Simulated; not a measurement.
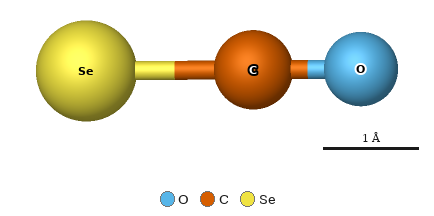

Figure 1. The structure as given in the input (ball-and-stick view, seen on its broad side). Bond lengths as drawn: C–O 1.14 Å and C–Se 1.77 Å.

# Single-point calculation, with input and output: COSe (charge +1)

COSe, charge +1, multiplicity 2, computed with HF/3-21G, UHF.

The geometry was optimised with HF/3-21G.

### Input file
```yaml
basis:
  gaussian: {orbitals: 3-21G.json}
crystal:
  periodic: [false, false, false]
  atoms:
    - {symbol: O, position_ang: [-0.828013, 1.004691, -0.349923]}
    - {symbol: C, position_ang: [-0.128817, 0.156312, -0.054441]}
    - {symbol: Se, position_ang: [0.956839, -1.160993, 0.404364]}
total_charge: 1
magnetization: {spin_polarized: true, initial_magnetization: 1}
hamiltonian: {xc: hf}
```

Run as:
```bash
dft run job.yaml --threads 1 --pin off --max-ram 3480MiB --events-out events.jsonl --progress --plain --runs-dir runs
```

### What the program printed
```
Functional definition: HF
  name "HF"
  exchange = exact_x
  correlation = 0
403 factors; integrals over basis functions are off by at most 2.9e-4 eV
mean field evaluation 1: about -68029.6401 eV, gradient 3.5e1 eV
mean field evaluation 2: about -68029.7656 eV, gradient 3.4e1 eV
mean field evaluation 4: about -68035.2242 eV, gradient 3.2e0 eV
mean field evaluation 8: about -68035.3656 eV, gradient 7.3e-1 eV
mean field evaluation 16: about -68035.4113 eV, gradient 1.4e-3 eV
mean field evaluation 32: about -68035.3891 eV, gradient 4.0e-1 eV
mean field -68035.41132096 eV, -2500.2552499870 hartree, gradient 5.2e-5 eV, S^2 0.835984; 1 other end points of the search recorded, 0 dependent functions left out
reference -68035.41132096 eV, -2500.2552499870 hartree; 24, 23 occupied and 17, 18 virtual orbitals, 403 factors
Total energy: -68035.41132096 eV, -2500.2552499870 hartree
```

### Summary

```tsv
quantity	value
outcome	converged
total energy	−2500.255250 hartree
basis functions	41
⟨S²⟩	0.836
SCF solution under orbital rotations	stable
hardware	1 thread of Arm Neoverse V2, 24 GiB of memory available, shared host
peak memory	0.087 GiB
```

### Notes

⟨S²⟩ is 0.84 against 0.75 for a pure state: the solution is spin-contaminated.

Time and hardware: the run behind this (3 atoms in its input) took 0.46 s of wall time on one thread of Arm Neoverse V2. The machine was shared, so the time is rough. The program was a development build.
